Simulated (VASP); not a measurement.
# HfBe2: convergence with the PAW data sets and precision settings

A convergence test on HfBe2: the PAW data sets and precision settings. The atoms are off their equilibrium sites, so that forces can be compared too. The series runs use r2SCAN. The PAW data sets tried: minimal 64: Hf Be; recommended 64: Hf_pv Be; recommended 54: Hf_pv Be; materialsproject 64: Hf_pv Be_sv; semicore 64: Hf_sv Be_sv; gw 64: Hf_sv_GW Be_sv_GW. The precision settings tried: PREC = Low; PREC = Medium; PREC = Normal; PREC = Single; PREC = Accurate; LREAL = Auto; ADDGRID = .TRUE.; LASPH = .FALSE.. The atoms of the start are displaced at random from the sites of a P6/mmm cell.

Method: r2SCAN; plane waves and PAW (Hf, Be), in the first sound run; inputs show where later runs differ, in VASP 6.6.1.

## 1. The starting structure

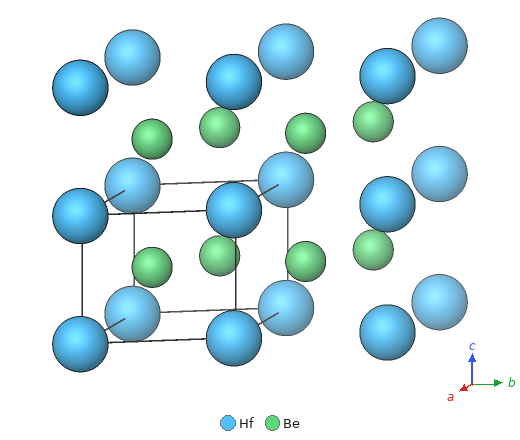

The cell as given, slightly off an axis (hafnium blue, beryllium green). 1×2×2 cells are drawn. Some periodic images of atoms are drawn too.

Coordinates:

```xyz
3
Lattice="3.7795 0.0000 0.0000 -1.8898 3.2731 0.0000 0.0000 0.0000 3.1700" Properties=species:S:1:pos:R:3 pbc="T T T"
Hf    0.0178   -0.0384   -0.0137
Be   -0.0513    2.1760    1.5643
Be    1.8591    1.1168    1.5837
```

## 2. PAW data sets: minimal 64: Hf Be

Data sets differ in which electrons are valence and how hard the partial waves are. r2SCAN adds the kinetic-energy density, costs more than a GGA and is run with LASPH.

Contents of INCAR:

```
SYSTEM = HfBe2
PREC = Accurate
ENCUT = 400
EDIFF = 1E-06
NELM = 100
ISMEAR = -1
SIGMA = 0.05
LREAL = .FALSE.
ALGO = Normal
METAGGA = R2SCAN
LASPH = .TRUE.
NBANDS = 10
LORBIT = 11
LWAVE = .FALSE.
LCHARG = .FALSE.
KPAR = 4
ISIF = 2
```

Contents of POSCAR:

```
HfBe2
1.0
    3.7795013321      0.0000000000      0.0000000000
   -1.8897506661      3.2731441672      0.0000000000
    0.0000000000      0.0000000000      3.1699582000
Hf Be
1 2
Direct
   -0.0011550000     -0.0117280000     -0.0043230000
    0.3188360000      0.6647940000      0.4934710000
    0.6625000000      0.3412110000      0.4996050000
```

Contents of KPOINTS:

```
Automatic mesh
0
Gamma
7 7 7
0 0 0
```

PAW data sets: Hf and Be (PBE family, release 64).

Launch:

```console
$ mpirun -np 4 vasp_std
```

The log of the run:

```text
[banner, memory and clock lines left out]
running    4 mpi-ranks, on    1 nodes
 distrk:  each k-point on    1 cores,    4 groups
 distr:  one band on    1 cores,    1 groups

 POSCAR found type information on POSCAR HfBe
 POSCAR found :  2 types and       3 ions
|                                                                             |
|               ----> ADVICE to this user running VASP <----                  |
|                                                                             |
|     You enforced a specific xc type in the INCAR file but a different       |
|     [... a line on the potential file left out ...]
|     I HOPE YOU KNOW WHAT YOU ARE DOING!                                     |
|                                                                             |

 LDA part: xc-table for (None), standard interpolation
 POSCAR, INCAR and KPOINTS ok, starting setup
 FFT: planning ... GRIDC
 FFT: planning ... GRID_SOFT
 FFT: planning ... GRID
 WAVECAR not read
 entering main loop
       N       E                     dE             d eps       ncg     rms          rms(c)
DAV:   1    -0.393091638564E+02   -0.39309E+02   -0.27729E+03  3440   0.537E+02
DAV:   2    -0.551838864939E+02   -0.15875E+02   -0.15352E+02  5598   0.847E+01
DAV:   3    -0.555820068113E+02   -0.39812E+00   -0.39206E+00  4768   0.115E+01
DAV:   4    -0.555840517792E+02   -0.20450E-02   -0.20441E-02  4998   0.908E-01
DAV:   5    -0.555840562177E+02   -0.44385E-05   -0.44381E-05  4534   0.386E-02    0.107E+01
DAV:   6    -0.544732278099E+02    0.11108E+01   -0.29287E+00  4066   0.747E+00    0.530E+00
DAV:   7    -0.543492293100E+02    0.12400E+00   -0.74555E-01  4798   0.409E+00    0.843E-01
DAV:   8    -0.543454969560E+02    0.37324E-02   -0.29175E-02  4260   0.992E-01    0.421E-01
DAV:   9    -0.543448671543E+02    0.62980E-03   -0.63378E-03  5504   0.397E-01    0.274E-01
DAV:  10    -0.543446815819E+02    0.18557E-03   -0.16392E-03  4176   0.181E-01    0.667E-02
DAV:  11    -0.543446382188E+02    0.43363E-04   -0.29917E-04  4210   0.804E-02    0.209E-02
DAV:  12    -0.543446307878E+02    0.74309E-05   -0.12634E-05  4968   0.227E-02    0.927E-03
DAV:  13    -0.543446302403E+02    0.54757E-06   -0.22756E-07  3112   0.387E-03
   1 F= -.54344630E+02 E0= -.54338635E+02  d E =-.119896E-01
```

Elapsed: 29 s, on 4 MPI ranks of Intel Xeon 6975P-C (Granite Rapids), shared host; peak memory 0.73 GiB.

Lines that name or quote the potential files are left out of all logs, and their timing lines are given in words.

From OUTCAR (step 2):

```text
ion  position               nearest neighbor table
   1  0.999  0.988  0.996-   2 2.63   3 2.64   2 2.64   3 2.65   3 2.68   3 2.70   2 2.72   2 2.73
                             2 2.73   2 2.74   3 2.75   3 2.76
   2  0.319  0.665  0.493-   3 2.15   3 2.18   3 2.21   1 2.63   1 2.64   1 2.72   1 2.73   1 2.73
                             1 2.74
   3  0.663  0.341  0.500-   2 2.15   2 2.18   2 2.21   1 2.64   1 2.65   1 2.68   1 2.70   1 2.75
                             1 2.76

  LATTYP: Found a hexagonal cell.
 ALAT       =     3.7795013321
 C/A-ratio  =     0.8387239272

 Subroutine GETGRP returns: Found  1 space group operations
 (whereof  1 operations were pure point group operations)

The static configuration has the point symmetry C_1 .

 Found    172 irreducible k-points:

   k-points           NKPTS =    172   k-points in BZ     NKDIM =    172   number of bands    NBANDS=     10

   dimension x,y,z NGX =    28 NGY =   28 NGZ =   24
   dimension x,y,z NGXF=    56 NGYF=   56 NGZF=   48

   ENCUT  =  400.0 eV  29.40 Ry    5.42 a.u.   6.16  6.16  5.17*2*pi/ulx,y,z

   NELECT =       8.0000    total number of electrons

 k-points in reciprocal lattice and weights: Automatic mesh
   0.00000000  0.00000000  0.00000000       0.003
   0.14285714 -0.00000000  0.00000000       0.006
   0.00000000  0.14285714  0.00000000       0.006
  -0.14285714  0.14285714  0.00000000       0.006
   0.28571429  0.00000000  0.00000000       0.006
   0.00000000  0.28571429  0.00000000       0.006
  -0.28571429  0.28571429  0.00000000       0.006
   0.42857143 -0.00000000  0.00000000       0.006
   0.00000000  0.42857143  0.00000000       0.006
[...]
0.28571429  0.42857143  0.42857143       0.006
  -0.42857143 -0.28571429  0.42857143       0.006

 average (electrostatic) potential at core
       1 -41.1672       2 -34.0933       3 -34.0932

 E-fermi :   4.6153

 k-point     1 :       0.0000    0.0000    0.0000
  band No.  band energies     occupation
      1      -3.9367      2.00000
      2       3.5559      2.00000
      3       3.6695      2.00000
      4       4.1936      1.99956
      5       8.6914      0.00000
      6       9.4437      0.00000
      7       9.4966      0.00000
      8      10.4196      0.00000
      9      10.6746      0.00000
    ...

 k-point     2 :       0.1429   -0.0000    0.0000
  band No.  band energies     occupation
      1      -3.6158      2.00000
      2       2.9986      2.00000
      3       3.8429      2.00000
      4       4.2112      1.99938
      5       7.7068      0.00000
      6       9.3224      0.00000
      7       9.5839      0.00000
      8       9.9595      0.00000
      9      10.8461      0.00000
    ...

 k-point     3 :       0.0000    0.1429    0.0000
  band No.  band energies     occupation
      1      -3.6131      2.00000
      2       3.0805      2.00000
      3       3.7542      2.00000
      4       4.1967      1.99954
      5       7.6549      0.00000
      6       9.3638      0.00000
      7       9.5280      0.00000
      8      10.0409      0.00000
      9      10.8822      0.00000
    ...

  Total       -0.1242102     -0.0840693     -0.2983116     -0.0128172      0.0033696     -0.0033398
  in kB       -5.0747514     -3.4347480    -12.1878631     -0.5236628      0.1376694     -0.1364509
  external PRESSURE =      -6.8991208 kB  Pullay stress =       0.0000000 kB

  energy-cutoff  :      400.00
  volume of cell :       39.22
      direct lattice vectors                 reciprocal lattice vectors
     3.779501332  0.000000000  0.000000000     0.264585169  0.152758319  0.000000000
    -1.889750666  3.273144167  0.000000000     0.000000000  0.305516637  0.000000000
     0.000000000  0.000000000  3.169958200     0.000000000  0.000000000  0.315461573

 POSITION                                       TOTAL-FORCE (eV/Angst)
 -----------------------------------------------------------------------------------
      1.90755      3.23476      3.15625        -0.541962      0.468536      0.023035
     -0.05125      2.17597      1.56428         0.432561     -0.027832      0.057676
      1.85912      1.11683      1.58373         0.109401     -0.440703     -0.080711
 -----------------------------------------------------------------------------------
    total drift:                               -0.000020      0.000065     -0.000021

  FREE ENERGIE OF THE ION-ELECTRON SYSTEM (eV)
  ---------------------------------------------------
  free  energy   TOTEN  =       -54.3446302403 eV

  energy  without entropy=      -54.3326406292  energy(sigma->0) =      -54.33863543

 total charge
# of ion       s       p       d       tot
------------------------------------------
    1        0.471   0.640   1.971   3.082
    2        0.460   0.679   0.000   1.139
    3        0.460   0.679   0.000   1.139
--------------------------------------------------
tot          1.391   1.997   1.971   5.359

[... 3 further parts left out ...]
```

The k-mesh is coarse for a metal. The PAW data sets were made with PBE, which is usual practice but a small mismatch for other functionals. The data set Hf keeps the semicore shell frozen, which is cheaper and a little less accurate.

Numbers from this step:

- SCF cycles: 13
- electrons: 8
- bands: 10
- irreducible k-points: 172
- symmetry operations: 1
- free energy (TOTEN): -54.3446 eV
- energy at zero smearing: -54.3386 eV
- Fermi energy: 4.615 eV
- pressure: -0.6899 GPa
- metallic: yes

The series starts at -18.1129 eV an atom and -0.69 GPa, after 13 cycles in 29 s.

## 3. PAW data sets: recommended 64: Hf pv Be

This step: r2SCAN; plane waves and PAW (Hf_pv, Be) (VASP 6.6.1).

Changes to INCAR since step 2:

```diff
@@ -11,3 +11,3 @@
 LASPH = .TRUE.
-NBANDS = 10
+NBANDS = 13
 LORBIT = 11
```

POSCAR is that of step 2.

KPOINTS is that of step 2.

Potentials, in the order of the species: Hf_pv and Be (PBE family, release 64).

Launch:

```console
$ mpirun -np 4 vasp_std
```

The log of the run:

```text
[banner, memory and clock lines left out]
running    4 mpi-ranks, on    1 nodes
[...]
[... a notice as in an earlier step ...]

 LDA part: xc-table for (None), standard interpolation
 POSCAR, INCAR and KPOINTS ok, starting setup
[...]
entering main loop
       N       E                     dE             d eps       ncg     rms          rms(c)
DAV:   1    -0.224903111957E+02   -0.22490E+02   -0.63232E+03  4488   0.816E+02
DAV:   2    -0.574359199920E+02   -0.34946E+02   -0.33052E+02  5654   0.178E+02
DAV:   3    -0.585705806591E+02   -0.11347E+01   -0.11193E+01  6059   0.247E+01
DAV:   4    -0.585825866282E+02   -0.12006E-01   -0.12000E-01  5317   0.313E+00
[...]
DAV:  12    -0.543951948895E+02   -0.26706E-05   -0.77992E-06  5607   0.190E-02    0.131E-02
DAV:  13    -0.543951920821E+02    0.28074E-05   -0.64517E-07  3226   0.693E-03    0.946E-03
DAV:  14    -0.543951929099E+02   -0.82782E-06   -0.82702E-08  2521   0.239E-03
   1 F= -.54395193E+02 E0= -.54389252E+02  d E =-.118822E-01
```

Run time: 35 s. Hardware: 4 MPI ranks; peak memory 0.75 GiB; 1.8 min of CPU time.

From OUTCAR (step 3):

```text
  Total       -0.0153383      0.0279322     -0.0660174     -0.0082244      0.0033474     -0.0033757
  in kB       -0.6266650      1.1412029     -2.6972146     -0.3360156      0.1367618     -0.1379165
  external PRESSURE =      -0.7275589 kB  Pullay stress =       0.0000000 kB

 POSITION                                       TOTAL-FORCE (eV/Angst)
 -----------------------------------------------------------------------------------
      1.90755      3.23476      3.15625        -0.545473      0.471188      0.023281
     -0.05125      2.17597      1.56428         0.434273     -0.028391      0.058734
      1.85912      1.11683      1.58373         0.111200     -0.442796     -0.082016
 -----------------------------------------------------------------------------------
    total drift:                                0.000045      0.000015     -0.000013

  FREE ENERGIE OF THE ION-ELECTRON SYSTEM (eV)
  ---------------------------------------------------
  free  energy   TOTEN  =       -54.3951929099 eV

  energy  without entropy=      -54.3833106818  energy(sigma->0) =      -54.38925180

[... 1 part as in an earlier step ...]

[... 2 further parts left out ...]
[key lines of the parts left out:]
E-fermi :   4.4383
```

With 14 valence electrons the pressure is -0.07 GPa, +0.62 GPa from the first of the series, after 14 cycles in 35 s.

## 4. PAW data sets: recommended 54: Hf pv Be

INCAR is that of step 3.

POSCAR is that of step 3.

KPOINTS is that of step 3.

PAW data sets: Hf_pv and Be (PBE family, release 54).

Launch:

```console
$ mpirun -np 4 vasp_std
```

The log of the run:

```text
[... set-up lines as in an earlier step ...]
 entering main loop
       N       E                     dE             d eps       ncg     rms          rms(c)
[... 14 cycles as in an earlier step ...]
   1 F= -.54395193E+02 E0= -.54389252E+02  d E =-.118822E-01
```

Elapsed: 35 s, on 4 MPI ranks; peak memory 0.72 GiB.

From OUTCAR (step 4):

```text
[... 6 parts as in an earlier step ...]

[... 1 further part left out ...]
[key lines of the parts left out:]
E-fermi :   4.4383
```

With 14 valence electrons the pressure is -0.07 GPa, +0.62 GPa from the first of the series, after 14 cycles in 35 s.

## 5. PAW data sets: materialsproject 64: Hf pv Be sv

This step: r2SCAN; plane waves and PAW (Hf_pv, Be_sv) (VASP 6.6.1).

Changes to INCAR since step 4:

```diff
@@ -2,3 +2,3 @@
 PREC = Accurate
-ENCUT = 400
+ENCUT = 410
 EDIFF = 1E-06
@@ -11,3 +11,3 @@
 LASPH = .TRUE.
-NBANDS = 13
+NBANDS = 15
 LORBIT = 11
```

POSCAR is that of step 4.

KPOINTS is that of step 4.

PAW data sets: Hf_pv and Be_sv (PBE family, release 64).

Launch:

```console
$ mpirun -np 4 vasp_std
```

The log of the run:

```text
[... set-up lines as in an earlier step ...]
 entering main loop
       N       E                     dE             d eps       ncg     rms          rms(c)
DAV:   1     0.487406668643E+02    0.48741E+02   -0.10450E+04  5489   0.218E+03
DAV:   2    -0.526040585268E+02   -0.10134E+03   -0.98165E+02  5405   0.398E+02
DAV:   3    -0.588044326398E+02   -0.62004E+01   -0.61457E+01  9637   0.677E+01
DAV:   4    -0.589112805558E+02   -0.10685E+00   -0.10684E+00  6192   0.841E+00
[...]
DAV:  12    -0.543751993619E+02   -0.59129E-05   -0.60952E-06  6259   0.194E-02    0.113E-02
DAV:  13    -0.543751974909E+02    0.18710E-05   -0.52973E-07  3637   0.704E-03    0.591E-03
DAV:  14    -0.543751984439E+02   -0.95301E-06   -0.69467E-08  2748   0.261E-03
   1 F= -.54375198E+02 E0= -.54369246E+02  d E =-.119057E-01
```

It took 41 s on 4 MPI ranks; peak memory 0.77 GiB.

Parts of OUTCAR (step 5):

```text
  Total        0.0321192      0.0596129     -0.0850827     -0.0060688     -0.0083063      0.0049274
  in kB        1.3122683      2.4355539     -3.4761522     -0.2479489     -0.3393615      0.2013153
  external PRESSURE =       0.0905567 kB  Pullay stress =       0.0000000 kB

 POSITION                                       TOTAL-FORCE (eV/Angst)
 -----------------------------------------------------------------------------------
      1.90755      3.23476      3.15625        -0.525592      0.472135      0.022886
     -0.05125      2.17597      1.56428         0.421759     -0.000493      0.029872
      1.85912      1.11683      1.58373         0.103833     -0.471642     -0.052759
 -----------------------------------------------------------------------------------
    total drift:                               -0.057790     -0.007568      0.001432

  FREE ENERGIE OF THE ION-ELECTRON SYSTEM (eV)
  ---------------------------------------------------
  free  energy   TOTEN  =       -54.3751984439 eV

  energy  without entropy=      -54.3632927056  energy(sigma->0) =      -54.36924557

[... 3 further parts left out ...]
[key lines of the parts left out:]
E-fermi :   3.6621
```

With 18 valence electrons the pressure is 0.01 GPa, +0.70 GPa from the first of the series, after 14 cycles in 41 s.

## 6. PAW data sets: semicore 64: Hf sv Be sv

This step: r2SCAN; plane waves and PAW (Hf_sv, Be_sv) (VASP 6.6.1).

Changes to INCAR since step 5:

```diff
@@ -11,3 +11,3 @@
 LASPH = .TRUE.
-NBANDS = 15
+NBANDS = 16
 LORBIT = 11
```

POSCAR is that of step 5.

KPOINTS is that of step 5.

PAW data sets: Hf_sv and Be_sv (PBE family, release 64).

Launch:

```console
$ mpirun -np 4 vasp_std
```

The log of the run:

```text
[... set-up lines as in an earlier step ...]
 entering main loop
       N       E                     dE             d eps       ncg     rms          rms(c)
DAV:   1     0.102904963550E+03    0.10290E+03   -0.11177E+04  5824   0.232E+03
DAV:   2    -0.564770734945E+02   -0.15938E+03   -0.15551E+03  5680   0.466E+02
DAV:   3    -0.649467175363E+02   -0.84696E+01   -0.84071E+01  9904   0.837E+01
DAV:   4    -0.651336786844E+02   -0.18696E+00   -0.18694E+00  6528   0.978E+00
[...]
DAV:  11    -0.571320777321E+02   -0.23445E-04   -0.33519E-05  6856   0.553E-02    0.103E-02
DAV:  12    -0.571320788186E+02   -0.10865E-05   -0.32190E-06  6800   0.178E-02    0.174E-03
DAV:  13    -0.571320792322E+02   -0.41359E-06   -0.25476E-07  3504   0.423E-03
   1 F= -.57132079E+02 E0= -.57126113E+02  d E =-.119331E-01
```

Wall time 41 s (4 MPI ranks); peak memory 0.77 GiB; 2.2 min of CPU time.

OUTCAR, selected parts (step 6):

```text
  Total       -0.0272802      0.0004711     -0.1385819     -0.0082846     -0.0083160      0.0050122
  in kB       -1.1145641      0.0192480     -5.6619221     -0.3384756     -0.3397583      0.2047779
  external PRESSURE =      -2.2524127 kB  Pullay stress =       0.0000000 kB

 POSITION                                       TOTAL-FORCE (eV/Angst)
 -----------------------------------------------------------------------------------
      1.90755      3.23476      3.15625        -0.525375      0.472212      0.022785
     -0.05125      2.17597      1.56428         0.421779     -0.000821      0.029673
      1.85912      1.11683      1.58373         0.103596     -0.471391     -0.052458
 -----------------------------------------------------------------------------------
    total drift:                               -0.057744     -0.008011      0.001487

  FREE ENERGIE OF THE ION-ELECTRON SYSTEM (eV)
  ---------------------------------------------------
  free  energy   TOTEN  =       -57.1320792322 eV

  energy  without entropy=      -57.1201461387  energy(sigma->0) =      -57.12611269

[... 1 part as in an earlier step ...]

[... 2 further parts left out ...]
[key lines of the parts left out:]
E-fermi :   4.7950
```

With 20 valence electrons the pressure is -0.23 GPa, +0.46 GPa from the first of the series, after 13 cycles in 41 s.

(Continued in part 2 of 3.)

[Lines on the potential files, build, host, timing and source positions are cut from VASP's logs without a mark.]

[Logs are printed without paths, hosts, clocks, repeated set-up lines and the standing remarks that a program may print on its own settings, such as how far it seeks lower states.]

[Hosts, paths, dates, database ids (printed as entryN), source tags and the programs' standing remarks are cut or masked in the printed files.]

[A measured line is paired with the nearest computed mode of its activity, which favours agreement.]

[In band tables of VASP the shares of atoms and orbitals are scaled to a sum of 1 inside the atoms' spheres.]
